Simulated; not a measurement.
# SnI2 (1T monolayer): G0W0 under other settings

Aim: change settings of a G0W0 run on SnI2 (1T monolayer) and see what moves.

Main program and level: unnamed code; G0W0 on PBE, plane waves, PAW.

In doubt: GW ran without a cut-off Coulomb interaction for the vacuum (step 4), so the values of those runs are not to be relied on.

## 1. The starting structure

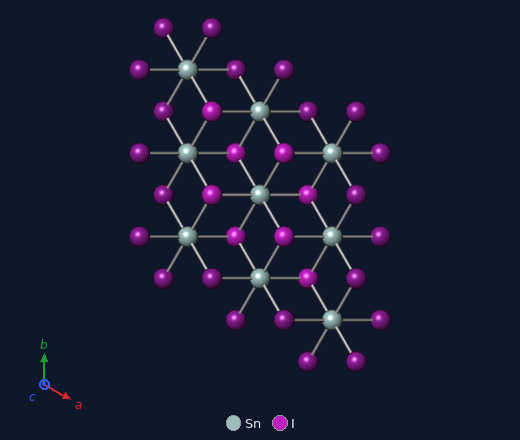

The starting structure, seen from above (tin teal, iodine pink). 2×2×1 cells are drawn. Some periodic images of atoms are drawn too.

The cell holds 3 atoms: 1 Sn and 2 I. Cell: a = 4.575 Å, b = 4.575 Å, c = 30.600 Å, α = 90.0°, β = 90.0°, γ = 120.0°. Vacuum lies along c.

The structure was relaxed with PBE. The runs that relaxed it are not among those shown. Spin-orbit coupling is left out unless a step names it. The default PAW set here is soft_2. Its files were made with PBE. The Coulomb interaction is cut off across the vacuum.

## 2. The base run: 3×3×1 mesh, 675 empty bands, screening to 66 eV

Now the one-shot GW correction: screening in the RPA, then the self-energy of the levels asked for.

Contents of input.yaml:

```yaml
crystal:
  lattice:
    - [4.575192308, 0.0, 0.0]
    - [-2.287596154, 3.962232766, 0.0]
    - [0.0, 0.0, 30.6]
  atoms:
    - { symbol: Sn, position: [0.0, 0.0, 0.5] }
    - { symbol: I, position: [0.3333333333, 0.6666666667, 0.5603230293] }
    - { symbol: I, position: [0.6666666667, 0.3333333333, 0.4396769707] }
  periodic: [true, true, false]
kpoints:
  mp_grid: { grid: [3, 3, 1] }
hamiltonian:
  xc: pbe
scf:
  occupations: { method: fixed }
gw:
  n_empty_bands: 675
  ecut_chi: 66.0
  qp_bands: [v2, c2]
  qp_kpoints: band_edges
  screening: { model: contour_deformation }
```

Run with:

```console
> dft run input.yaml --threads 3 --pin off --max-ram 92160MiB --backend cuda --events-out ev --progress --plain --runs-dir out --devices 1 --max-vram 13GiB
```

Numbers of over 12 decimals in the logs are rounded to 6 here.

Output:

```text
GPUs: using 1 of 1 available (devices: 1).
Engine: dft, x86_64-unknown-linux-gnu
Pseudopotentials: kind: paw
Pseudopotential: Sn, paw, valence charge 14, recommended cutoff 420 eV (normal), Sn.paw
Pseudopotential: I, paw, valence charge 17, recommended cutoff 420 eV (normal), I.paw
Functional definition: PBE
  parameter kappa = 0.804
  parameter beta = 0.066725
  exchange = pbe_x(kappa = kappa, mu = beta*pi^2/3)
  correlation = pbe_c(beta = beta)
device memory: the entry about to start is reckoned to put 4.2 GiB on a device that reports 53.8 GiB free (of which the cap on the GPU budget leaves the run 13.0 GiB)
GPU FFT provider: cuFFT
GPU libraries: cuBLAS 13.8.2, cuFFT 12.4.0, cuSOLVER 12.3.4
Crystal: 3 atoms, lattice volume = 554.716 Å³
Basis set: ecut = 420 eV, 10873 PW (Γ)
Bands: 29, of which v1, the nominal top of the filled ones, is band 24 counted from 1 (23 counted from 0)
Symmetry: 12 space group operations
Space group: P-3m1 (ITA 164), of the structure as read, at distance tolerance 8.2e-5 Å
k-points: 3 of 9
Non-local potential: Sn, projectors of the file, l = 0: 2, l = 1: 2, l = 2: 2, l = 3: 2
Non-local potential: I, projectors of the file, l = 0: 2, l = 1: 2, l = 2: 2, l = 3: 2
PAW form: soft (Blöchl's): semilocal exchange-correlation on the pseudo side does not see the compensation charge
PAW one-centre angular grid: Sn, 590 points (default); XC on 64 Gauss nodes
PAW one-centre angular grid: I, 590 points (default); XC on 64 Gauss nodes
Initial density: superposition of atomic densities (neutral atoms: chi_scale 0, normalization atom), corrected by the library's trained network
Initial wavefunctions: pseudopotential atomic-orbital guess
GPU buffer pool allocated for 221184 grid points (all kernels)
GPU transforms: local potential and band sums: pruned to the plane-wave sphere, on 30×30×216
Functional: x = pbe(κ = 0.804, μ = 0.219515), c = pbe(β = 0.066725)
SCF iter   1: F=—  HF=-21051.629818 eV  |F-HF|=—  |Δ(HF+E_count)|=         —  Δρ=5.88e-4  dr2=7.94e-3  ethr=1.77e-3  ⟨swp⟩=6.3  Hψ=359  notcnv=0  defer=7
preconditioner: auto → Resta (q_TF=auto, 1.814 Å⁻¹)  ε∞=1.6  [insulator: Δε(μ)=2.133 eV  Ē_g=8.854 eV  n_scr=70 (ndim 8)  ℏωp=6.7 eV  f_vac=0.757  ε∞_Penn≈1.6  vacuum switching on, ρ_ref=5.7e-3 e/Å³]
SCF iter   2: F=—  HF=-21051.625736 eV  |F-HF|=—  |Δ(HF+E_count)|=   4.08e-3  Δρ=3.09e-4  dr2=8.27e-4  ethr=1.65e-5  ⟨swp⟩=4.3  Hψ=208  notcnv=0  defer=8
SCF iter   3: F=—  HF=-21051.625870 eV  |F-HF|=—  |Δ(HF+E_count)|=   1.34e-4  Δρ=1.41e-4  dr2=1.58e-4  ethr=1.72e-6  ⟨swp⟩=2.7  Hψ=136  notcnv=0  defer=8
SCF iter   4: F=—  HF=-21051.626091 eV  |F-HF|=—  |Δ(HF+E_count)|=   2.20e-4  Δρ=4.50e-5  dr2=1.85e-5  ethr=3.29e-7  ⟨swp⟩=3.0  Hψ=144  notcnv=0  defer=8
[...]
[... further progress lines ...]
device memory: the entry about to start is reckoned to put 1.4 GiB on a device that reports 54.0 GiB free (of which the cap on the GPU budget leaves the run 13.0 GiB)
NSCF: frozen V_eff on 1 k-points
SCF converged after 6 iterations
Free energy (F): -21051.626112 eV
Harris-Foulkes:  -21051.626112 eV  (|F-HF|=8.59e-8)
Internal energy: -21051.626112 eV  (E = F + TS)
E sigma→0 (E₀):  -21051.626112 eV
Fermi energy:    -6.111020 eV
--- Per-component energies (eV) ---
  E_band       = -1453.518887
  E_kinetic    = 560.099835
  E_local      = -71560.121739  (includes V_loc(G=0)·N_el)
  E_nonlocal   = -215.204157
  E_hartree    = 35646.527995
  E_xc         = -638.413383
  E_vxc        = -352.087790  (∫ρ·V_xc dr)
  E_paw        = -13763.254745  (= ΣΔE_a)
  E_vpaw       = -1179.270668  (= ΣTr[D̂ρ^β])
  E_aug_tail   = -0.000015  (compensation charges beyond the density's cutoff)
  E_ewald      = 28918.740098
  E_smearing   = -0.000000  (= −TS)
  E_closure    = -0.000000  (closes the sum)
  Σ components = -21051.626112   (vs F -21051.626112, Δ=0.00e0)
--- Band table (eV) ---
  k-point 0: bands = [... 20 lower, -7.1494, -6.9729, -6.9729, -6.3958, -3.9545, -3.0835, -3.0835, -0.5985, ... 1 higher]
  k-point 1: bands = [... 20 lower, -7.8791, -7.2258, -7.0111, -6.3318, -3.2188, -2.5025, -2.2441, -0.5128, ... 1 higher]
  k-point 2: bands = [... 20 lower, -8.5262, -7.2809, -7.2809, -6.1110, -2.4771, -2.4771, -1.9915, 0.7905, ... 1 higher]
--- G₀W₀: contour deformation, 6 samples at zero and on the imaginary axis and 1 off it, 9 q-points, 675 empty bands' worth ---
  eigenvalues of the whole cell's RPA ε∞ on this k-mesh (on a slab, of 1 + 4πα/V) = 1.1767, 2.2629, 2.2629; static W/v taken at q = 0 is 0.592131
  band pass: the eigensolver left bands unlocked in 1 slot; of largest residual, k=0: 1 band unlocked, the lowest band 703 (counted from 1), max residual 8.11e-5 eV over all its bands; `*` marks the rows of those k-points, and any row can be off: every row's sums read bands of every k-point
  gw.qp_kpoints: band_edges: 3 of 3 stored k-points solved, in 1 pass; an edge of the gap read off the rows below is read off those points alone
    ik  band        ε_KS         Σx   Σc(E_QP)       V_xc       Z   E_QP_lin       E_QP  E_QP is
     0    23     -6.9729   -17.2832     2.0605   -14.4016  0.7273    -7.8166    -7.7941  root *
     0    24     -6.3958   -15.8773     1.1299   -14.0287  0.7489    -7.1282    -7.1145  root *
     0    25     -3.9545    -6.9851    -3.2115   -10.7254  0.7709    -3.4192    -3.4257  root *
     0    26     -3.0835    -8.0494    -3.2792   -11.9512  0.7585    -2.4513    -2.4609  root *
     1    23     -7.0111   -17.1758     2.0612   -14.3051  0.7259    -7.8428    -7.8207  root
     1    24     -6.3318   -16.0222     1.2191   -14.0818  0.7452    -7.0673    -7.0530  root
     1    25     -3.2188    -7.7288    -3.1751   -11.4746  0.7655    -2.6402    -2.6482  root
     1    26     -2.5025    -8.7173    -3.3213   -12.7051  0.7525    -1.8241    -1.8361  root
     2    23     -7.2809   -16.6708     2.0868   -13.7689  0.7218    -8.1200    -8.0960  root
     2    24     -6.1110   -16.4457     1.2288   -14.5259  0.7461    -6.8147    -6.8019  root
     2    25     -2.4771    -8.3723    -3.2630   -12.2724  0.7569    -1.8292    -1.8402  root
     2    26     -2.4771    -8.3723    -3.2630   -12.2724  0.7569    -1.8292    -1.8402  root
```

Elapsed: 16 s, on 1 × NVIDIA H100 80GB HBM3 (shared by 6 runs) with 3 threads of AMD EPYC 7R13 (Zen 3), shared host; peak memory 1.9 GiB; 19 s of CPU time.

Numbers from this step:

- bands summed: 699
- plane waves in the screening matrix: 611
- q-points in the mesh: 9
- G0W0 gap on the mesh: 3.376 eV
- k of the valence top: 0.3333, 0.3333, 0
- k of the conduction bottom: 0, 0, 0
- starting gap on the mesh: 2.157 eV
- Z at the valence top: 0.7461
- Z at the conduction bottom: 0.7709
- least direct G0W0 gap on the computed points: 3.689 eV

The gap on the mesh goes from 2.16 eV to 3.38 eV, a correction of +1.22 eV. Between the two edge states, bare exchange in place of the xc potential would open the gap by 5.66 eV, and correlation takes back 4.44 eV.

## 3. Variant: taller cell

The cell differs from the one that the last finished run ended in (c 30.600 → 42.600 Å).

Contents of input.yaml:

```yaml
crystal:
  lattice:
    - [4.575192308, 0.0, 0.0]
    - [-2.287596154, 3.962232766, 0.0]
    - [0.0, 0.0, 42.6]
  atoms:
    - { symbol: Sn, position: [0.0, 0.0, 0.5] }
    - { symbol: I, position: [0.3333333333, 0.6666666667, 0.5433306267] }
    - { symbol: I, position: [0.6666666667, 0.3333333333, 0.4566693733] }
  periodic: [true, true, false]
kpoints:
  mp_grid: { grid: [3, 3, 1] }
hamiltonian:
  xc: pbe
scf:
  occupations: { method: fixed }
gw:
  n_empty_bands: 940
  ecut_chi: 66.0
  qp_bands: [v2, c2]
  qp_kpoints: band_edges
  screening: { model: contour_deformation }
```

Output:

```text
GPUs: using 1 of 1 available (devices: 1).
[...]
GPU FFT provider: cuFFT
GPU libraries: cuBLAS 13.8.2, cuFFT 12.4.0, cuSOLVER 12.3.4
Crystal: 3 atoms, lattice volume = 772.252 Å³
Basis set: ecut = 420 eV, 15185 PW (Γ)
Bands: 29, of which v1, the nominal top of the filled ones, is band 24 counted from 1 (23 counted from 0)
[... 1 set-up line as in the run before ...]
[...]
k-points: 3 of 9
[...]
GPU buffer pool allocated for 294912 grid points (all kernels)
[...]
SCF iter   1: F=—  HF=-21051.629563 eV  |F-HF|=—  |Δ(HF+E_count)|=         —  Δρ=5.04e-4  dr2=7.75e-3  ethr=1.77e-3  ⟨swp⟩=6.3  Hψ=400  notcnv=0  defer=7
[...]
SCF iter   7: F=-21051.626156 eV  HF=-21051.626156 eV  |F-HF|=4.80e-8  |Δ(HF+E_count)|=   2.48e-8  Δρ=1.14e-6  dr2=1.06e-8  ethr=2.08e-10  ⟨swp⟩=23.3  Hψ=509  notcnv=0
SCF 1 converged in 7 iterations: F = -21051.626156 eV  dr2 = 1.06e-8
[...]
NSCF: frozen V_eff on 3 k-points
[...]
G₀W₀ screening: q 1/3
[... further progress lines ...]
[...]
SCF converged after 7 iterations
Free energy (F): -21051.626156 eV
[...]
Internal energy: -21051.626156 eV  (E = F + TS)
E sigma→0 (E₀):  -21051.626156 eV
Fermi energy:    -6.110961 eV
[...]
--- Band table (eV) ---
  k-point 0: bands = [... 20 lower, -7.1494, -6.9729, -6.9729, -6.3958, -3.9544, -3.0833, -3.0833, -0.6013, ... 1 higher]
  k-point 1: bands = [... 20 lower, -7.8790, -7.2258, -7.0111, -6.3318, -3.2188, -2.5024, -2.2440, -0.5127, ... 1 higher]
  k-point 2: bands = [... 20 lower, -8.5261, -7.2809, -7.2809, -6.1110, -2.4771, -2.4771, -1.9914, 0.7907, ... 1 higher]
[...]
bands read: the sum over 964 bands ends inside a degenerate multiplet in 1 slot, whose members it reads at an even weight; the widest, k=0: bands 964 to 965 (counted from 1) at 1/2 each
[...]
0    23     -6.9729   -17.2833     2.0614   -14.4017  0.7273    -7.8156    -7.7932  root
     0    24     -6.3958   -15.8775     1.1291   -14.0288  0.7490    -7.1290    -7.1153  root
     0    25     -3.9544    -6.9850    -3.2127   -10.7253  0.7710    -3.4203    -3.4268  root
     0    26     -3.0833    -8.0493    -3.2793   -11.9512  0.7585    -2.4513    -2.4609  root
     1    23     -7.0111   -17.1759     2.0620   -14.3051  0.7259    -7.8420    -7.8198  root
     1    24     -6.3318   -16.0223     1.2196   -14.0819  0.7453    -7.0668    -7.0525  root
     1    25     -3.2188    -7.7288    -3.1759   -11.4746  0.7655    -2.6410    -2.6489  root
     1    26     -2.5024    -8.7172    -3.3213   -12.7050  0.7525    -1.8239    -1.8359  root
     2    23     -7.2809   -16.6709     2.0865   -13.7690  0.7218    -8.1204    -8.0963  root
     2    24     -6.1110   -16.4458     1.2297   -14.5260  0.7461    -6.8137    -6.8009  root
     2    25     -2.4771    -8.3723    -3.2634   -12.2724  0.7570    -1.8294    -1.8404  root
     2    26     -2.4771    -8.3723    -3.2634   -12.2724  0.7570    -1.8294    -1.8404  root
```

The job ended after 16 s (1 × NVIDIA H100 80GB HBM3 (shared by 6 runs) with 3 threads; peak memory 2.6 GiB; 20 s of CPU time).

The G0W0 gap on the mesh is 3.374 eV.

Against the base:

```tsv
setting	base	variant
empty bands	675	940
cell height (Å)	30.6	42.6
```

```tsv
quantity	variant	base
starting gap on the mesh	2.157	2.157
G0W0 gap on the mesh	3.374	3.376
least direct G0W0 gap on the computed points	3.689	3.689
Z at the valence top	0.746	0.746
Z at the conduction bottom	0.771	0.771
```

## 4. Variant: repeated sheets, Coulomb interaction not cut

The cell differs from the one that the last finished run ended in (c 42.600 → 11.700 Å).

Contents of input.yaml:

```yaml
crystal:
  lattice:
    - [4.575192308, 0.0, 0.0]
    - [-2.287596154, 3.962232766, 0.0]
    - [0.0, 0.0, 11.7]
  atoms:
    - { symbol: Sn, position: [0.0, 0.0, 0.5] }
    - { symbol: I, position: [0.3333333333, 0.6666666667, 0.6577679229] }
    - { symbol: I, position: [0.6666666667, 0.3333333333, 0.3422320771] }
  periodic: [true, true, true]
kpoints:
  mp_grid: { grid: [3, 3, 1] }
hamiltonian:
  xc: pbe
scf:
  occupations: { method: fixed }
gw:
  n_empty_bands: 258
  ecut_chi: 66.0
  qp_bands: [v2, c2]
  qp_kpoints: band_edges
  screening: { model: contour_deformation }
```

Output:

```text
GPUs: using 1 of 1 available (devices: 1).
[...]
GPU FFT provider: cuFFT
GPU libraries: cuBLAS 13.8.2, cuFFT 12.4.0, cuSOLVER 12.3.4
Crystal: 3 atoms, lattice volume = 212.097 Å³
Basis set: ecut = 420 eV, 4149 PW (Γ)
Bands: 29, of which v1, the nominal top of the filled ones, is band 24 counted from 1 (23 counted from 0)
[... 1 set-up line as in the run before ...]
[...]
k-points: 3 of 9
[...]
GPU buffer pool allocated for 81920 grid points (all kernels)
[...]
SCF iter   1: F=—  HF=-21051.626763 eV  |F-HF|=—  |Δ(HF+E_count)|=         —  Δρ=9.63e-4  dr2=7.82e-3  ethr=1.77e-3  ⟨swp⟩=5.3  Hψ=325  notcnv=0  defer=7
[...]
SCF iter   6: F=-21051.626146 eV  HF=-21051.626146 eV  |F-HF|=1.12e-7  |Δ(HF+E_count)|=   5.71e-7  Δρ=4.38e-6  dr2=5.74e-8  ethr=2.08e-10  ⟨swp⟩=12.3  Hψ=471  notcnv=0
SCF 1 converged in 6 iterations: F = -21051.626146 eV  dr2 = 5.74e-8
[...]
G₀W₀ screening: q 1/3
[... further progress lines ...]
[...]
SCF converged after 6 iterations
Free energy (F): -21051.626146 eV
[...]
Internal energy: -21051.626146 eV  (E = F + TS)
E sigma→0 (E₀):  -21051.626146 eV
Fermi energy:    0.301557 eV
[...]
--- Band table (eV) ---
  k-point 0: bands = [... 20 lower, -0.7365, -0.5601, -0.5601, 0.0131, 2.4611, 3.3295, 3.3295, 5.4967, ... 1 higher]
  k-point 1: bands = [... 20 lower, -1.4662, -0.8119, -0.5982, 0.0813, 3.1901, 3.9103, 4.1700, 5.9153, ... 1 higher]
  k-point 2: bands = [... 20 lower, -2.1133, -0.8683, -0.8683, 0.3016, 3.9400, 3.9400, 4.4226, 7.1352, ... 1 higher]
[...]
0    23     -0.5601   -17.3393     2.2346   -14.4016  0.7269    -1.2782    -1.2632  root
     0    24      0.0131   -15.9664     1.3387   -13.9991  0.7481    -0.6249    -0.6154  root
     0    25      2.4611    -6.9256    -3.3477   -10.7445  0.7699     2.9370     2.9323  root
     0    26      3.3295    -8.0137    -3.3803   -11.9514  0.7579     3.8938     3.8868  root
     1    23     -0.5982   -17.2690     2.2574   -14.3053  0.7253    -1.3200    -1.3045  root
     1    24      0.0813   -16.1594     1.4433   -14.0832  0.7443    -0.5615    -0.5515  root
     1    25      3.1901    -7.6056    -3.3118   -11.4415  0.7647     3.7202     3.7141  root
     1    26      3.9103    -8.6430    -3.4402   -12.7040  0.7517     4.5405     4.5309  root
     2    23     -0.8683   -16.8132     2.3093   -13.7665  0.7207    -1.6241    -1.6058  root
     2    24      0.3016   -16.5983     1.4664   -14.5234  0.7451    -0.3159    -0.3070  root
     2    25      3.9400    -8.2839    -3.4162   -12.3067  0.7554     4.5557     4.5466  root
     2    26      3.9400    -8.2839    -3.4162   -12.3067  0.7554     4.5557     4.5466  root
```

Run time: 12 s. Hardware: 1 × NVIDIA H100 80GB HBM3 (shared by 6 runs) with 3 threads; peak memory 1.2 GiB.

Against the base:

```tsv
setting	base	variant
empty bands	675	258
cell height (Å)	30.6	11.7
Coulomb cut-off	across the vacuum	none
```

```tsv
quantity	variant	base
starting gap on the mesh	2.160	2.157
G0W0 gap on the mesh	3.239	3.376
least direct G0W0 gap on the computed points	3.548	3.689
Z at the valence top	0.745	0.746
Z at the conduction bottom	0.770	0.771
```

## 5. Outcome

```yaml
base: 3.38 eV, 16 s
taller_cell: 3.37 eV, 16 s
repeated_sheets_coulomb_interaction_not_cut: 3.24 eV, 12 s
```

What this shows: Taller cell: the gap moves by −0.002 eV. The variant differs from the base in empty bands and cell height together, so the change can't be laid to one of them. Repeated sheets, Coulomb interaction not cut: the gap moves by −0.14 eV; such settings are too crude to quote. The variant differs from the base in empty bands, cell height and Coulomb cut-off together, so the change can't be laid to one of them. All runs here use a coarse mesh and modest cutoffs; they test settings and are not final values. The mesh in the plane is coarse for a sheet; gap and any exciton binding can still move on denser ones. The many-body steps are scalar-relativistic: spin-orbit coupling is not in them.

[Paths, hosts, dates, memory and timing lines, banners, echoed tables and standing remarks are left out of the program output.]

[Logs are printed without paths, hosts, clocks, repeated set-up lines and the standing remarks that a program may print on its own settings, such as how far it seeks lower states.]

[Runs of the session that timed out or met a known fault of the program may be left out.]

[Cells called generated may have been cut or substituted from an entry of the Crystallography Open Database or the Materials Project.]

[Hosts, paths, dates, database ids (printed as entryN), source tags and the programs' standing remarks are cut or masked in the printed files.]
